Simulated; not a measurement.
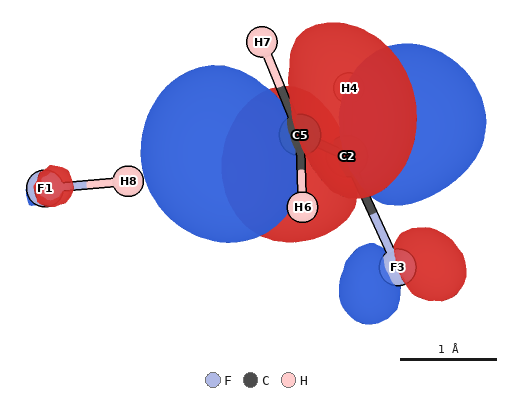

Figure 1: HF···C2H3F. The LUMO at ±0.15 Å⁻³ᐟ² (blue and red are the two phases), seen from one side.

The product side of a reaction path; geometry: PBE0-D4/def2-TZVP.

All numbers below come from RKS PBE0-D4/def2-TZVPP.

```xyz
8

F    -0.7128   -2.3086    0.1047
C    -0.1240    0.7593   -0.5621
F     0.5599    0.7887   -1.7010
H    -1.1734    0.9942   -0.7059
C     0.4459    0.4709    0.5953
H     1.5056    0.2606    0.6666
H    -0.1523    0.4860    1.4963
H    -0.3490   -1.4510    0.1062
```

Describe this orbital and give its energy.

By Hirshfeld shares it lies mainly on C2 (about 40 %), C5 (about 35 %) and F3 (about 5 %); π-antibonding (π*) across C2–C5. Its energy is −0.57 eV.

Time and hardware: the PBE0-D4/def2-TZVPP run behind this (8 atoms in its input) took 3.4 s on 2 threads of Arm Neoverse N1. The host was shared with other jobs. The program was a development build.
